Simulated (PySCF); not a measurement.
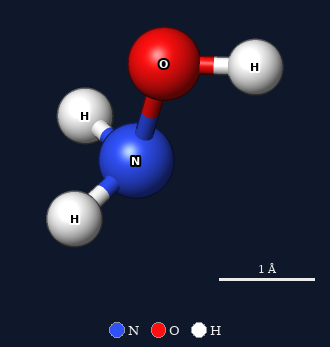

Fig. 1: The starting structure (ball-and-stick view, seen at a tilt). Bond lengths as drawn: H–N 1.02 Å, H–O 0.96 Å and N–O 1.42 Å.

Geometry relaxation, with input and output: NH$_{3}$O

The run: geometry relaxation of NH$_{3}$O (hydroxylamine), SMILES NO. Method and program: PBE0/def2-TZVP, RKS (PySCF 2.14.0).

The geometry comes from this level: PBE0-D4/def2-TZVP symmetrised.

**The input (job.py)**
```python
from pyscf import gto, dft, symm
from pyscf.hessian import thermo
from pyscf.geomopt.geometric_solver import kernel as optimise

mol = gto.Mole()
mol.atom = '''
N     -0.501832    -0.985311    -0.803837
O      0.498929     0.956062     0.763181
H     -0.497210    -2.551416     0.307232
H     -2.347176    -0.510171    -1.040105
H      1.898366     1.577895    -0.210973
'''
mol.spin = 0
mol.max_memory = 1860
mol.unit = 'bohr'
mol.verbose = 3
mol.basis = 'def2-tzvp'
mol.build()

myscf = dft.RKS(mol, xc='pbe0')
myscf.conv_tol = 1e-10
myscf.grids.level = 4
converged, mol_eq = optimise(myscf, maxsteps=80)
print('converged:', converged)
print(mol_eq.tostring())

myscf.reset(mol_eq)
mol = mol_eq
myscf.kernel()
etot = myscf.e_tot
print('E = %.10f Eh' % etot)
hess = myscf.Hessian().kernel()
modes = thermo.harmonic_analysis(mol, hess)
thermo.dump_normal_mode(mol, modes)
symm.geom.TOLERANCE = 1e-3  # for the symmetry number
th = thermo.thermo(myscf, modes['freq_au'], 298.15, 101325)
thermo.dump_thermo(mol, th)
```

Command:
```bash
OMP_NUM_THREADS=1 python job.py
```

**The program's output**
```
#|     Arguments passed to driver run_optimizer():      |#
customengine              <pyscf.geomopt.geometric_solver.PySCFEngine object>
maxiter                   80
----------------------------------------------------------
Custom engine selected.
Bonds will be generated from interatomic distances less than 1.20 times sum of covalent radii
15 internal coordinates being used (instead of 15 Cartesians)
Internal coordinate system (atoms numbered from 1):
Distance 1-2
Distance 1-3
Distance 1-4
Distance 2-5
Angle 2-1-3
Angle 2-1-4
Angle 3-1-4
Angle 1-2-5
Dihedral 3-1-2-5
Dihedral 4-1-2-5
Translation-X 1-5
Translation-Y 1-5
Translation-Z 1-5
Rotation-A 1-5
Rotation-B 1-5
Rotation-C 1-5
<class 'geometric.internal.Distance'> : 4
<class 'geometric.internal.Angle'> : 4
<class 'geometric.internal.Dihedral'> : 2
<class 'geometric.internal.TranslationX'> : 1
<class 'geometric.internal.TranslationY'> : 1
<class 'geometric.internal.TranslationZ'> : 1
<class 'geometric.internal.RotationA'> : 1
<class 'geometric.internal.RotationB'> : 1
<class 'geometric.internal.RotationC'> : 1
> ===== Optimization Info: ====
> Job type: Energy minimization
> Maximum number of optimization cycles: 80
> Initial / maximum trust radius (Angstrom): 0.100 / 0.300
> Convergence Criteria:
> Will converge when all 5 criteria are reached:
>  |Delta-E| < 1.00e-06
>  RMS-Grad  < 3.00e-04
>  Max-Grad  < 4.50e-04
>  RMS-Disp  < 1.20e-03
>  Max-Disp  < 1.80e-03
> === End Optimization Info ===

Geometry optimization cycle 1
Cartesian coordinates (Angstrom)
 Atom        New coordinates             dX        dY        dZ
   N  -0.265558  -0.521404  -0.425372    0.000000  0.000000  0.000000
   O   0.264022   0.505926   0.403858    0.000000  0.000000  0.000000
   H  -0.263112  -1.350151   0.162580    0.000000  0.000000  0.000000
   H  -1.242072  -0.269971  -0.550400    0.000000  0.000000  0.000000
   H   1.004572   0.834986  -0.111642    0.000000  0.000000  0.000000
converged SCF energy = -131.629568213604
--------------- RKS_Scanner gradients ---------------
         x                y                z
0 N     0.0000026723     0.0000561250     0.0000025884
1 O    -0.0000267478    -0.0000209503    -0.0000018984
2 H     0.0000006863    -0.0000243452     0.0000120621
3 H    -0.0000057407    -0.0000158004    -0.0000015708
4 H     0.0000298748     0.0000038518    -0.0000094981
----------------------------------------------
cycle 1: E = -131.629568214  dE = -131.63  norm(grad) = 7.96436e-05
Step    0 : Gradient = 3.562e-05/5.625e-05 (rms/max) Energy = -131.6295682136
Hessian Eigenvalues: 2.30000e-02 5.00000e-02 5.00000e-02 ... 4.49616e-01 4.49685e-01 5.53800e-01

Geometry optimization cycle 2
Cartesian coordinates (Angstrom)
 Atom        New coordinates             dX        dY        dZ
   N  -0.265511  -0.521486  -0.425383    0.000047 -0.000081 -0.000011
   O   0.264053   0.505872   0.403863    0.000031 -0.000055  0.000005
   H  -0.263176  -1.350163   0.162614   -0.000064 -0.000011  0.000033
   H  -1.241975  -0.269871  -0.550416    0.000097  0.000099 -0.000016
   H   1.004422   0.835093  -0.111742   -0.000150  0.000107 -0.000100
converged SCF energy = -131.629568224095
--------------- RKS_Scanner gradients ---------------
         x                y                z
0 N     0.0000093999     0.0000108103     0.0000074091
1 O    -0.0000156328    -0.0000060875    -0.0000126204
2 H     0.0000014990    -0.0000039599    -0.0000024164
3 H     0.0000010647     0.0000032284     0.0000070274
4 H     0.0000044157    -0.0000051109     0.0000022850
----------------------------------------------
cycle 2: E = -131.629568224  dE = -1.04915e-08  norm(grad) = 2.89202e-05
Step    1 : Displace = 1.239e-04/1.663e-04 (rms/max) Trust = 1.000e-01 (=) Grad = 1.293e-05/2.099e-05 (rms/max) E (change) = -131.6295682241 (-1.049e-08) Quality = 1.266
Hessian Eigenvalues: 2.30000e-02 5.00000e-02 5.00000e-02 ... 4.49616e-01 4.49685e-01 5.53800e-01
Converged! =D

converged: True
N          -0.26551094       -0.52148560       -0.42538345
O           0.26405322        0.50587157        0.40386282
H          -0.26317638       -1.35016263        0.16261362
H          -1.24197550       -0.26987143       -0.55041624
H           1.00442175        0.83509341       -0.11174185
converged SCF energy = -131.629568224095
E = -131.6295682241 Eh
Mode                                 0                   1                   2
Irrep
Freq [cm^-1]                      432.7962            980.2063           1152.4694
Reduced mass [au]                   1.0652              5.3996              1.2908
Force const [Dyne/A]                0.1176              3.0566              1.0101
Char temp [K]                     622.6974           1410.2986           1658.1469
Normal mode                   x     y     z       x     y     z       x     y     z
       0   N                -0.01  0.01 -0.01   -0.04 -0.13 -0.14   -0.06 -0.03  0.03
       1   O                -0.03  0.04 -0.02    0.05  0.10  0.09    0.04  0.07  0.05
       2   H                 0.33 -0.10 -0.16   -0.14  0.09  0.19    0.16 -0.33 -0.43
       3   H                -0.10 -0.16  0.33   -0.07  0.01  0.24    0.01 -0.16 -0.54
       4   H                 0.48 -0.53  0.35    0.03  0.04  0.02   -0.05 -0.23 -0.28
Mode                                 3                   4                   5
Irrep
Freq [cm^-1]                     1345.6281           1410.7232           1677.8336
Reduced mass [au]                   1.1125              1.1740              1.0496
Force const [Dyne/A]                1.1869              1.3766              1.7409
Char temp [K]                    1936.0592           2029.7167           2414.0290
Normal mode                   x     y     z       x     y     z       x     y     z
       0   N                -0.04  0.05 -0.03   -0.07 -0.05  0.02   -0.03 -0.03 -0.01
       1   O                 0.03 -0.03  0.02    0.04  0.01 -0.04   -0.02 -0.01  0.01
       2   H                 0.28  0.40  0.45    0.16 -0.12 -0.11    0.63  0.17  0.20
       3   H                -0.16 -0.54 -0.36    0.01  0.05 -0.22    0.20  0.64 -0.11
       4   H                 0.04 -0.04  0.03    0.22  0.59  0.59   -0.06 -0.12 -0.11
Mode                                 6                   7                   8
Irrep
Freq [cm^-1]                     3470.0826           3552.3952           3855.0500
Reduced mass [au]                   1.0475              1.0961              1.0684
Force const [Dyne/A]                7.4318              8.1497              9.3551
Char temp [K]                    4992.6762           5111.1058           5546.5586
Normal mode                   x     y     z       x     y     z       x     y     z
       0   N                 0.04  0.03 -0.02    0.05 -0.05  0.03   -0.00 -0.00 -0.00
       1   O                -0.00 -0.00  0.00   -0.00  0.00 -0.00    0.05  0.02 -0.03
       2   H                 0.05 -0.57  0.39   -0.00  0.54 -0.40    0.00 -0.01  0.00
       3   H                -0.65  0.20 -0.12   -0.65  0.18 -0.07   -0.01  0.00 -0.00
       4   H                 0.01  0.01 -0.01    0.00 -0.00  0.00   -0.74 -0.33  0.52
temperature 298.1500 [K]
pressure 101325.00 [Pa]
Rotational constants [GHz] 194.11691 26.01924 25.95096
Symmetry number 1
Zero-point energy (ZPE) 0.04073 [Eh]   106929.310 [J/mol]
                           tot       elec      trans        rot        vib
Entropy [J/mol/K]       233.918      0.000    152.365     77.175      4.378
Cv [J/mol/K]             34.588      0.000     12.472     12.472      9.645
Cp [J/mol/K]             42.903      0.000     20.786     12.472      9.645
Internal energy [J/mol]                      3718.434   3718.434 107868.070
Internal energy [Eh]   -131.58565  -131.62957
Enthalpy [J/mol]                             6197.391   3718.434 107868.070
Enthalpy [Eh]          -131.58471
Gibbs free energy [J/mol]                  -39230.089 -19291.423 106562.726
Gibbs free energy [Eh] -131.61127
```

**Trajectory as extended XYZ (Å, eV, eV/Å), 2 frames, from step=0 to step=1**
```
5
Properties=species:S:1:pos:R:3:forces:R:3 step=0 energy=-3581.82302
N    -0.2656   -0.5214   -0.4254   -0.0001  -0.0029  -0.0001
O     0.2640    0.5059    0.4039    0.0014   0.0011   0.0001
H    -0.2631   -1.3502    0.1626    0.0000   0.0013  -0.0006
H    -1.2421   -0.2700   -0.5504    0.0003   0.0008   0.0001
H     1.0046    0.8350   -0.1116   -0.0015  -0.0002   0.0005
5
Properties=species:S:1:pos:R:3:forces:R:3 step=1 energy=-3581.82302
N    -0.2655   -0.5215   -0.4254   -0.0005  -0.0006  -0.0004
O     0.2641    0.5059    0.4039    0.0008   0.0003   0.0006
H    -0.2632   -1.3502    0.1626   -0.0001   0.0002   0.0001
H    -1.2420   -0.2699   -0.5504   -0.0001  -0.0002  -0.0004
H     1.0044    0.8351   -0.1117   -0.0002   0.0003  -0.0001
```

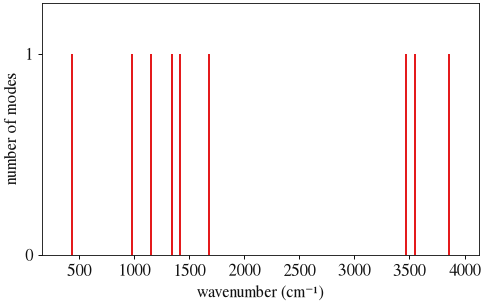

Fig. 2: Harmonic vibrational wavenumbers from the force constants; neighbouring modes closer than 16 cm⁻¹ are counted in one stick. 9 modes from 433 to 3855 cm⁻¹, none imaginary.

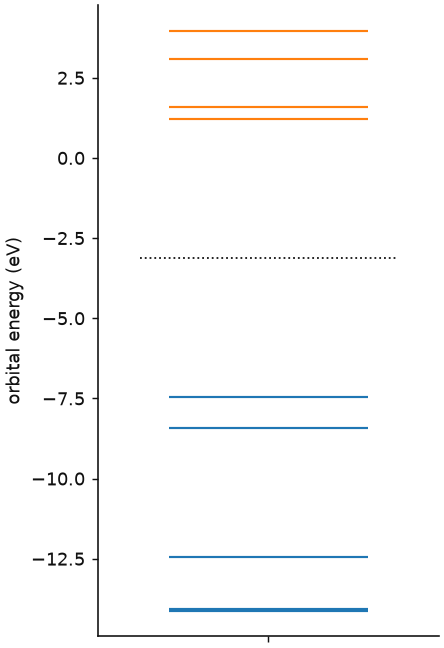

Fig. 3: Orbital energies near the frontier; the dotted line parts filled from empty levels, and levels within 0.02 eV of each other stand side by side. Highest filled −7.45 eV, lowest empty 1.22 eV, 8.67 eV apart.

**Summary**

| quantity | value |
| --- | --- |
| outcome | converged |
| total energy | −131.629568 hartree |
| basis functions | 80 |
| HOMO | −7.45 eV |
| LUMO | 1.22 eV |
| zero-point energy | 0.040727 hartree |
| dipole moment | 0.57 D |
| wavenumbers, lowest and highest | 433 and 3855 cm⁻¹ |
| hardware | 1 thread of Arm Neoverse V1, 24 GiB of memory available, shared host |
| wall time | 96 s |
| peak memory | 1.1 GiB |
